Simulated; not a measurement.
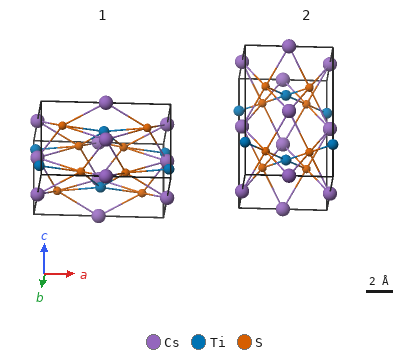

Two geometries of crystalline CsTiS$_{2}$ (a generated structure, set up in Cmcm) (coarse preliminary run), drawn at one scale. One is the start of a relaxation, the other its converged end. The picture is a ball-and-stick view of the conventional cell (2 times the calculation's cell), seen from a free direction. Lengths and directions refer to the drawn axes.

Level of theory: DFT PBE, scalar-relativistic, plane waves, PAW. Settings: plane-wave cutoff 420 eV; k-point mesh 4 × 4 × 4; occupations gaussian; smearing width 0.1 eV; collinear spin; cell and atoms relaxed; force threshold 0.04 eV/Å; at most 70 steps.

**Which geometry has the lower energy?**

Structure 2 is the relaxed one. After 29 accepted moves (34 points after the start) the energy has fallen by 16.230 eV per cell of the calculation. The largest force component goes from 5.5 to 0.00037 eV/Å. Pressure: −2.44 GPa at the start and 0.06 GPa at the end. The line search rejected the trial steps at points 23, 26 of the run. At 3 points the geometry stayed and the basis and grid were re-selected for the new cell (energy shift of 0.281 eV per cell of the calculation at most each time). The largest moves relative to the cell, 1.63 Å, are those of Ti atoms. By element the largest moves are Ti 1.63 Å, S 0.91 Å. Cs stays in place. Cell: a 10.017 → 6.788 Å (−32.2 %), b 8.064 → 6.788 Å (−15.8 %), c 6.123 → 10.785 Å (+76.1 %). Volume +0.5 %. Among the contacts that change: Cs–Cs 3.062 → 5.392 Å, Cs–Ti 2.593 → 4.335 Å, S–Ti 3.531 → 2.400 Å, S–Ti 3.415 → 2.400 Å. Among the angles between lasting bonds that change: Cs–S–Cs 143.6° → 180.0°, Cs–S–Cs 118.1° → 83.3°. The space group (tolerance 0.01 Å) goes from Cmcm (No. 63) to P4/mmm (No. 123). The program noted that the starting moments weren't kept. The run may lie on a higher electronic state than the lowest, so the end point isn't shown to be the ground-state structure.

The PBE cell relaxation behind this (8 atoms in its input) took 23 min on one thread of Arm Neoverse V2, with a peak memory of 1.2 GiB. Launch command: `dft run input.yaml --threads 1 --pin off --max-ram 2560MiB --backend cpu --events-out ev --progress --plain --runs-dir out`. The host was shared, and the program was a development build.
